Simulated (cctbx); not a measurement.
# Bonding in the diffraction of PtB

PtB (space group P6₃/mmc, No. 194), with a = 3.733 Å and c = 3.700 Å. Static structure factors of the conventional cell, from a PBE density from GPAW (a 550 eV cutoff and 7 × 7 × 6 k-points), are set against those of free spherical atoms at the same places. The geometry is the one relaxed with PBE.

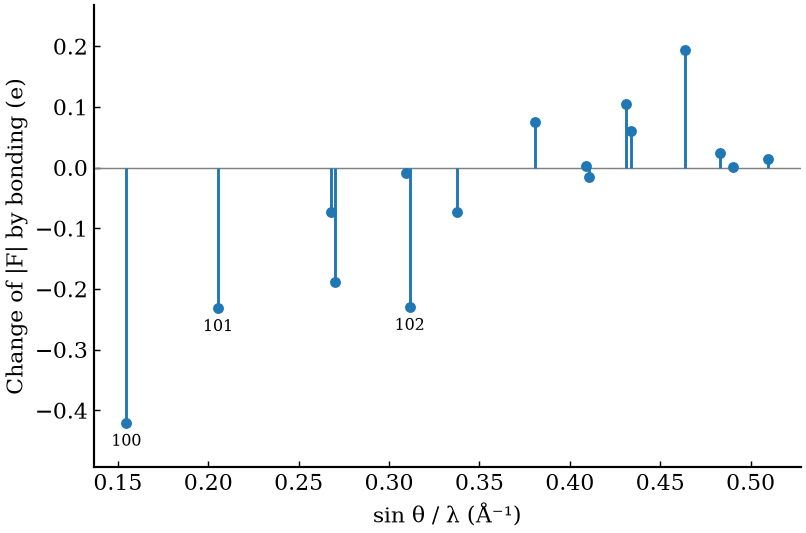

Among the reflections shown the largest change is on 100: |F| goes from 63.41 to 62.99 e, a change of −0.7 %.

```
reflection  d (Å)  free atoms (e)  crystal (e)  change (e)
       100  3.233           63.41        62.99      −0.420
       101  2.435          113.98       113.75      −0.231
       110  1.867          126.13       126.06      −0.073
       002  1.850          117.18       116.99      −0.189
       200  1.617           53.98        53.97      −0.009
       102  1.606           61.59        61.36      −0.229
       201  1.481           96.83        96.76      −0.073
       112  1.314          102.74       102.81       0.075
```

Whether PtB takes this structure at room conditions isn't tested here.

Unless a measurement is named, the values are calculated.

Wall times in the study that this comes from, which may hold more runs than are used here (BPt), on shared hosts:

| program | run | level | atoms | k-mesh | cutoff | hardware | wall time |
| --- | --- | --- | --- | --- | --- | --- | --- |
| GPAW | SCF and density | PBE | 4 | 6×7×7 | 550 eV | 4 MPI ranks of Arm Neoverse N1 | 20 s |
| cctbx | structure factors | – | – | – | – | 1 thread of Arm Neoverse N1 | 0.4 s |

Each time is that of one step. Some steps read the files of earlier runs, which need not all be listed here.
